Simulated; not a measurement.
C6H2N2S

The calculation's input:

```
crystal:
  periodic: [false, false, false]
  atoms:
    - {symbol: C, position_ang: [-1.802180, -3.088527, 2.096297]}
    - {symbol: C, position_ang: [-0.979297, -2.419048, 1.483398]}
    - {symbol: C, position_ang: [-0.054541, -1.647817, 0.737996]}
    - {symbol: C, position_ang: [1.728423, -0.453939, 0.193187]}
    - {symbol: C, position_ang: [2.988196, 0.178317, 0.450705]}
    - {symbol: C, position_ang: [1.087056, -0.411580, -1.045679]}
    - {symbol: "N", position_ang: [1.079312, -1.148597, 1.182257]}
    - {symbol: "N", position_ang: [4.020253, 0.704508, 0.636532]}
    - {symbol: S, position_ang: [-0.391158, -1.276756, -0.973028]}
    - {symbol: H, position_ang: [-2.518333, -3.678818, 2.652096]}
    - {symbol: H, position_ang: [1.429656, 0.084324, -1.961504]}
basis:
  gaussian:
    orbitals: def2-SVPD
hamiltonian:
  xc: {name: PBE0}
output: {forces: true, orbitals: {seedname: orbitals}}
```

Command:

```sh
dft run input.yaml --threads 2 --pin off --max-ram 5220MiB --events-out events.jsonl --progress --plain --runs-dir runs
```

Geometry: PBE-D3(BJ)/def2-SVP.

Level of theory: isolated molecule in a Gaussian basis; Kohn-Sham density functional theory, functional PBE0.

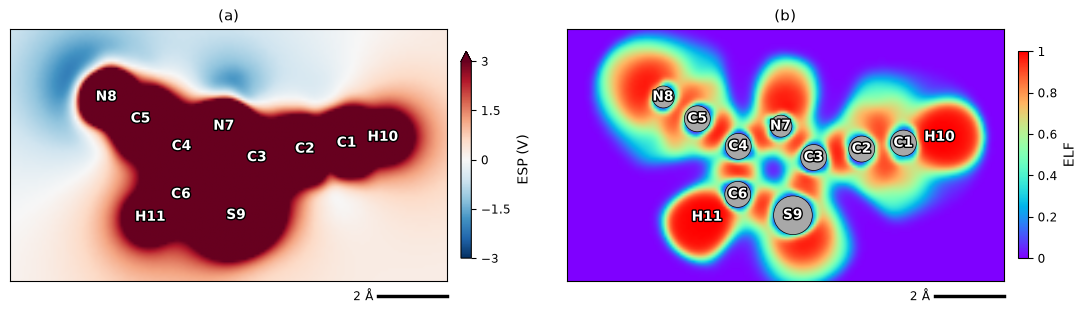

Figure 1. (a) electrostatic potential; (b) ELF on the molecular plane. Grey discs cover the atomic cores in the ELF map.

**What does the map show?**

The plane passes through C, N, S and H nuclei. C–N (1.17 Å): the ELF peaks at about 0.85 between the atoms (a short, multiple covalent bond). C–C (1.23 Å): the ELF peaks at about 0.80 between the atoms (a multiple bond). C–S (1.71 Å): the ELF peaks at about 0.90 between the atoms; localised, covalent bonding. C–H (1.08 Å): the ELF climbs to about 1 towards the hydrogen, as it does in any bond to H (an ordinary covalent bond to hydrogen). C–N (1.32 Å): the ELF peaks at about 0.90 between the atoms: a covalent bond. The ELF also peaks beside S9, N7 and N8, away from the bonds: lone-pair regions. Outside the dense part of the molecule the potential is most negative (−2.0 V) near N8.

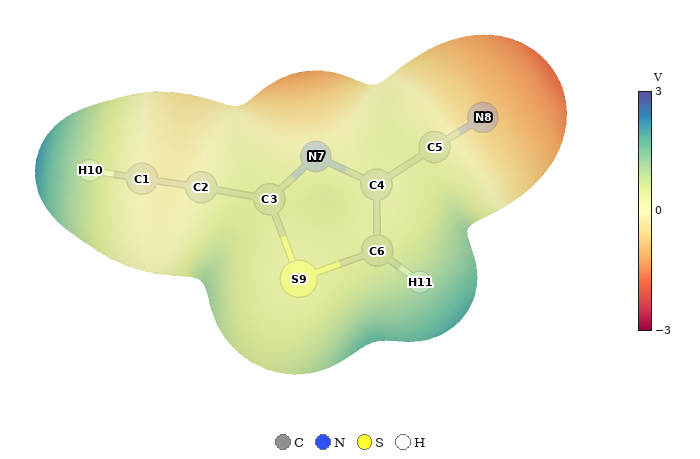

Figure 2. The molecular electrostatic potential painted on the density surface at 0.002 e/bohr³, seen at a tilt; the colour scale runs from red (negative) to blue (positive).

**Where is the surface potential most negative and most positive?**

The most negative region (about −1.7 V) lies over N8, the most positive (about +2.1 V) over H10. N8 is the likeliest acceptor of a hydrogen bond.

**What dipole moment does the calculation give?**

Its dipole moment is 5.39 D.

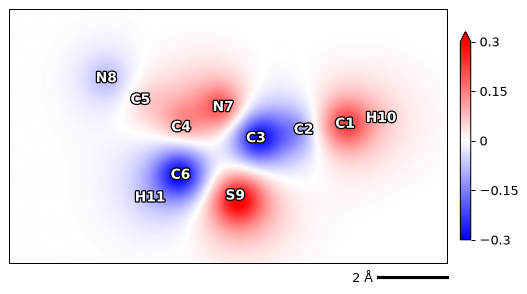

Figure 3. One frontier orbital on a plane 0.8 Å above the molecular plane (values in Å⁻³ᐟ²; the overall sign is arbitrary).

**Which orbital is it: HOMO or LUMO?**

The LUMO, at −2.52 eV. By Hirshfeld shares it lies mainly on S9 (about 20 %), C6 (about 20 %), C3 (about 15 %), C1 (about 10 %), N7 (about 10 %) and C2 (about 5 %); it changes sign across the molecular plane (π type); π-bonding across C2–C3; π-antibonding (a node) across C1–C2, C3–N7, C3–S9 and C6–S9.

Cost: the run behind this (11 atoms in its input) took 11 s on 2 threads of Arm Neoverse V2. The host was shared, and the program was a development build.
